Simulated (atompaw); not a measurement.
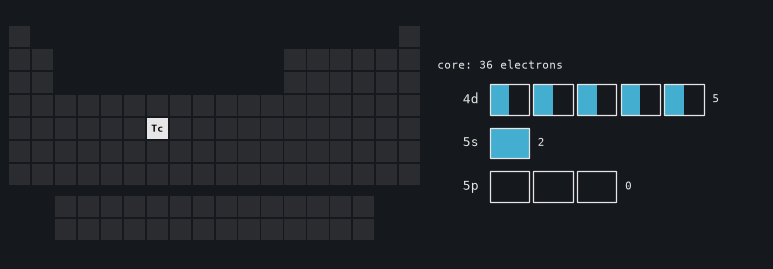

Fig. 1: Left, the place of technetium in the periodic table; right, the valence shells of the reference configuration: a box for each of the 2l + 1 orbitals, shaded by the share of the shell that is filled, with the electron count at the right.

Pseudopotential generation, with input and output: Tc

Technetium (Tc, Z = 43), core [Kr], reference valence 4d5 5s2 5p0, valence charge 7. Computed at this level: PAW (atompaw) potential, LDA (PW92), scalar-relativistic, made with atompaw 4.2.0.5.

## The input
```
Tc 43
LDA-PW scalarrelativistic loggrid 1500 logderivrange -3 5 201
5 5 4 0 0 0
5 1 0
4 2 5
0 0 0
c
c
c
c
v
c
c
c
v
c
v
2
3.00 2.55 2.45 2.15
y
1.05
n
y
0.6
n
y
1.05
n
custom polynom2 7 10 vanderbiltortho gaussian
3 0.5 vpsmatchnc
3.00
3.00
3.00
3.00
2.10
2.10
```

The lines that ask for output files, and the closing END, are left off the end of the input.

Command:
```bash
atompaw < Tc.input > Tc.log
```

## Log
```
 Completed calculations for Tc (AE)

 Exchange-correlation type: LDA, Perdew-Wang correlation

 Radial integration grid is logarithmic
 r0 =   2.0011262E-04 h =   8.6048428E-03   n =      1500 rmax =   8.0000000E+01

 Scalar relativistic calculation

 AEatom converged in  32 iterations
   nz     =  43.00
   delta  =       1.346274893360E-17

 All Electron Orbital energies:
  n  l      occupancy      energy
  1  0      2.0000000E+00 -1.5317426E+03
  2  0      2.0000000E+00 -2.1859031E+02
  3  0      2.0000000E+00 -3.8032680E+01
  4  0      2.0000000E+00 -5.3941522E+00
  5  0      2.0000000E+00 -3.8654025E-01
  2  1      6.0000000E+00 -1.9577911E+02
  3  1      6.0000000E+00 -3.0545135E+01
  4  1      6.0000000E+00 -3.3368929E+00
  5  1      0.0000000E+00 -1.1179286E-01
  3  2      1.0000000E+01 -1.8387798E+01
  4  2      5.0000000E+00 -5.0065054E-01

 Total energy
   Total                    :    -8562.51729882306608

 ---
 Completed calculations for Tc (SC)

 Exchange-correlation type: LDA, Perdew-Wang correlation

 Radial integration grid is logarithmic
 r0 =   2.0011262E-04 h =   8.6048428E-03   n =      1500 rmax =   8.0000000E+01

 Scalar relativistic calculation

 SCatom converged in   1 iterations
   nz     =  43.00
   delta  =       9.222562766102E-18

 Valence Electron Orbital energies:
  n  l      occupancy      energy
   5  0      2.0000000E+00 -3.8654025E-01
   5  1      0.0000000E+00 -1.1179286E-01
   4  2      5.0000000E+00 -5.0065054E-01

 Total energy
   Total                    :    -8562.51729882386280
   Valence                  :     -262.85505580819046

 PAW parameters:
       lmax =            2
         rc =    3.0147522391435491
        irc =         1119
   rc_shape =    2.5600168680658166
    rc_vloc =    2.4522015109550135
    rc_core =    2.1552404861102978
   Vloc: VPS match (norm-conservation) with l= 3;e=   5.0000E-01
   Projector type: improved polynomial pseudization + Vanderbilt ortho.
   Gaussian compensation charge shape with gausstol =   1.0000E-04

 Number of basis functions     6
 No.   n  nodes  l      Energy         Cp coeff         Occ
  1    5    4    0   -0.3865403E+00  0.2586405E+02  0.2000000E+01
  2  999    5    0    0.1050000E+01  0.2344684E-02  0.0000000E+00
  3    5    3    1   -0.1117929E+00  0.3686769E+03  0.0000000E+00
  4  999    4    1    0.6000000E+00  0.3054856E+02  0.0000000E+00
  5    4    1    2   -0.5006505E+00  0.7128707E+00  0.5000000E+01
  6  999    2    2    0.1050000E+01  0.1481088E+01  0.0000000E+00

 Eigenvalues of overlap operator (in the basis of projectors):
    1        4.19461010E-04
    2        6.92468772E-01
    3        2.43909486E+00
    4        2.70189711E+01
    5        3.26493514E+02
    6        1.74777188E+03

 Orbital leakage outside PAW augmentation regions
   orb  is_core?  %out_of_sphere
   1 0    T           0.00
   2 0    T           0.00
   3 0    T           0.00
   4 0    T           0.02
   5 0    F          53.16
   2 1    T           0.00
   3 1    T           0.00
   4 1    T           0.15
   5 1    F          81.26
   3 2    T           0.00
   4 2    F           7.47

 Summary of PAW energies
   Total valence energy     :   -262.85505174532875
   Smooth energy            :     20.18045589416528
   One center               :   -283.03550763949403
   Smooth kinetic           :     12.49253390260540
   Vloc energy              :     -3.64080481182243
   Smooth exch-corr         :     -5.95162188444275
   One-center xc            :   -241.69327158721134
```

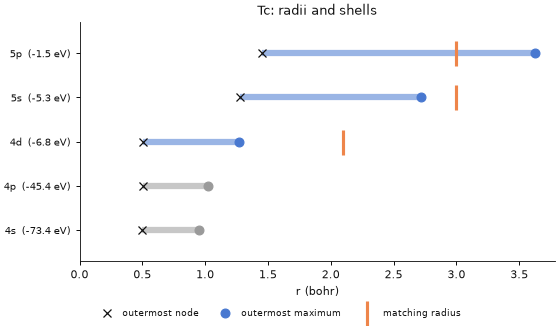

Fig. 2: Outer shells of the all-electron reference atom: each bar runs from the outermost node (or the nucleus) to the outermost maximum of u(r); the tick is the radius chosen for the pseudo-wave. Shells without a tick have no pseudo-wave of their own. Levels, nodes and maxima are from ld1.x, scalar-relativistic.

- Radii against the shells: 4d: 2.10 bohr, outside the maximum; 5s: 3.00 bohr, outside the maximum; 5p: 3.00 bohr, between node and maximum.

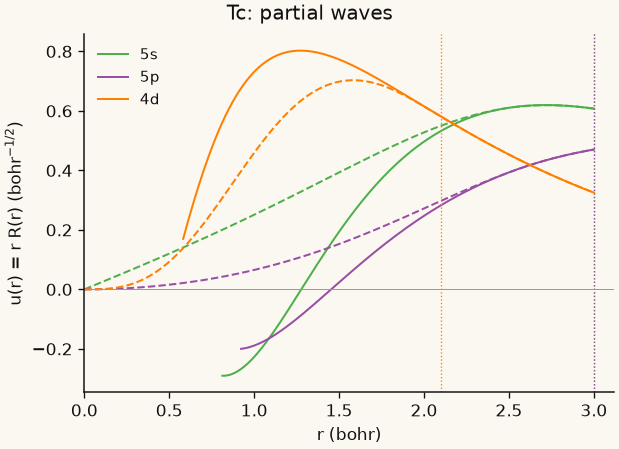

Fig. 3: Pseudo-waves (dashed) against the all-electron radial functions (solid). Dotted lines mark the matching radii. The innermost oscillations of some all-electron curves aren't drawn. Pseudo-waves: 5s has no node; 5p has no node; 4d has no node.

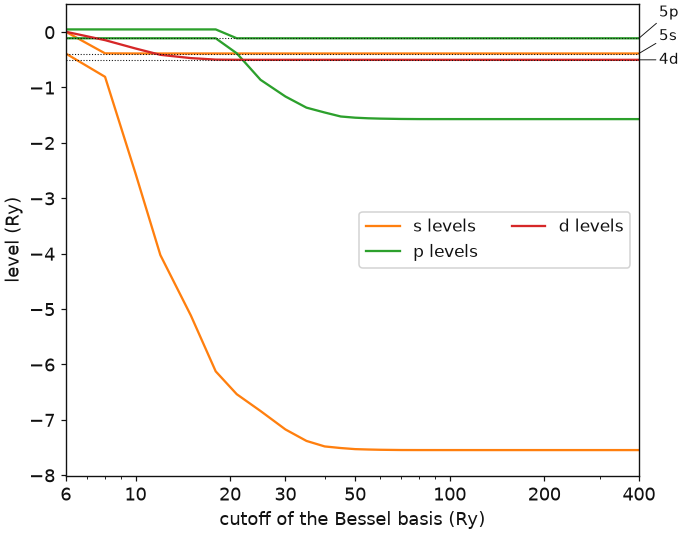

Fig. 4: The pseudo-atom Hamiltonian at the reference potential is diagonalised in spherical Bessel functions (20 bohr box) up to the cutoff. Curves: the lowest levels of each channel that holds a bound state. Dotted lines: the all-electron valence levels.

- Ghost states: below the valence levels: s at -102.7 eV, p at -21.4 eV. A ghost is a state of the pseudo-atom that lies below a valence level of its channel, or is bound in a channel without one, and matches no all-electron valence level; bound levels above the valence ones can be real empty states. In Ry: s -7.55, p -1.57.
- Onset of the ghost: the lowest s curve lies clearly below the lowest valence level of its channel from about 8 Ry on and ends at -7.55 Ry.
- All-electron valence levels: 5s: -0.39 Ry; 5p: -0.11 Ry; 4d: -0.50 Ry.

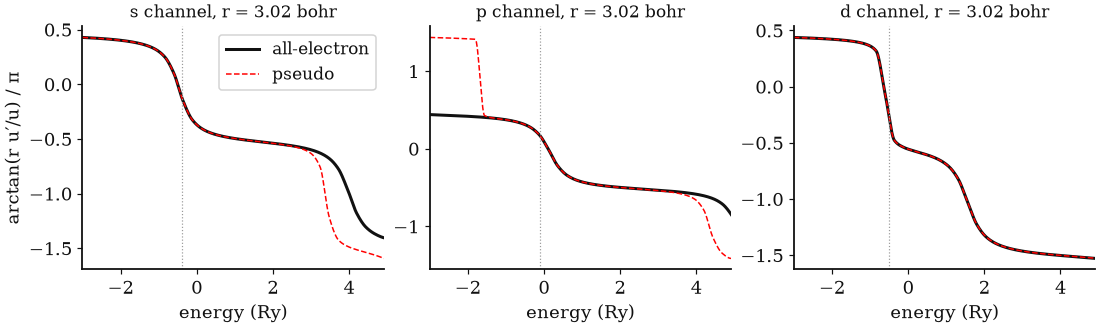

Fig. 5: Unwrapped phase arctan(r u′/u) in units of π against energy, all-electron (solid) and pseudo (dashed); the pseudo phase is matched to the all-electron one at the reference energy. Here u = r R(r). A near-vertical step is a level narrower than the spacing of the points behind the curves. The dotted line marks the reference energy of the channel.

- Range over which the phases agree within 0.05 rad: s: up to about 2.8 Ry; p: between about -1.5 and 3.4 Ry; d: over the whole range drawn.
- Ghost states: Going away from the reference energies, the phases part by more than π/2 in: s at about 3.5 Ry (above its reference energy, pseudo phase lower); p at about 4.4 Ry (above its reference energy, pseudo phase lower); p at about -1.7 Ry (below its reference energy, pseudo phase higher, at the flagged ghost). Such a step is either a state that only one of the two atoms has or an ordinary level shifted in energy. The separate test gives: ghost states below the valence levels: s at -102.7 eV, p at -21.4 eV. The other bound ghosts lie below the range of the plot.

## Results in brief

- outcome: generated, with a ghost state
- cutoffs needed: 21 Ry and 25 Ry (the cutoffs, on a coarse ladder, from which the occupation-weighted sum of valence levels, in a spherical-Bessel basis at the reference potential, stays within 10 and 1 mRy of its value at 400 Ry); ghost states and empty shells don't enter this sum
- ghost test: ghost states below the valence levels: s at -102.7 eV, p at -21.4 eV (spherical-Bessel basis up to 400 Ry, 20 bohr box)
- lowest eigenvalue of the overlap operator S in a Bessel basis (separate test): 0.81 (s channel)
- overlap eigenvalues printed by atompaw (projector basis): 0.000419, 0.692, 2.44, 27, 326, 1.75e+03
- share of each valence orbital outside the PAW sphere: 5s 53 %, 5p 81 %, 4d 7 %
- range over which the phases arctan(r u′/u) at the test radius agree within 0.05 rad (a looser test near the poles than one of phase shifts): s: up to about 2.8 Ry; p: between about -1.5 and 3.4 Ry; d: over the whole range computed
- valence energy, all-electron and PAW: −262.8551 and −262.8551 Ry
- hardware: 1 CPU thread, shared host
- wall time: 9.2 s

## Remarks

The potential has a bound ghost state, so it can't be used as it stands.
